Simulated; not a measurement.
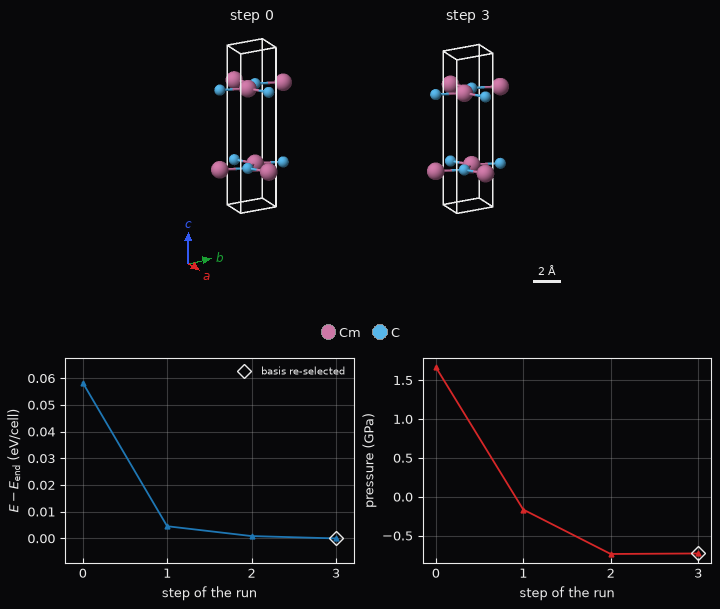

First and last geometry of a relaxation of solid CmC (built on the hBN type), with the history of the run. The picture is a ball-and-stick view of the cell of the calculation, seen slightly off an axis.

Case: volume 37.159 Å^3/atom.

Method: DFT PBEsol, scalar-relativistic, plane waves, PAW. Settings: plane-wave cutoff 420 eV; k-point mesh 10 × 10 × 4; occupations gaussian; smearing width 0.05 eV; collinear spin; cell relaxed at fixed volume; force threshold 0.04 eV/Å; at most 40 steps.

What do the curves and the structures tell?

It converged. The atoms keep their places relative to the cell (all moves are under 0.005 Å). The drawn cell changes at constant volume: a = b 3.768 → 3.839 Å (+1.9 %), c 12.090 → 11.646 Å (−3.7 %). Near-neighbour distances that change, for instance: C–Cm 2.175 → 2.216 Å. The space group stays P6_3/mmc (No. 194). The energy falls by 58.3 meV per cell of the calculation in 2 accepted moves (3 points after the start). All forces vanish by symmetry, so only the cell relaxes. The pressure goes from 1.67 to −0.73 GPa. The SCF was repeated once at an unchanged geometry on a basis and grid sized afresh for the cell, which shifted the energy by 0.9 meV per cell of the calculation at most. The run may lie on a higher electronic state than the lowest, so the end point isn't shown to be the ground-state structure.

Cost: the PBEsol fixed-volume relaxation behind this (4 atoms in its input) took 15 s (wall time) on 4 threads (processor not recorded). The program was a development build.
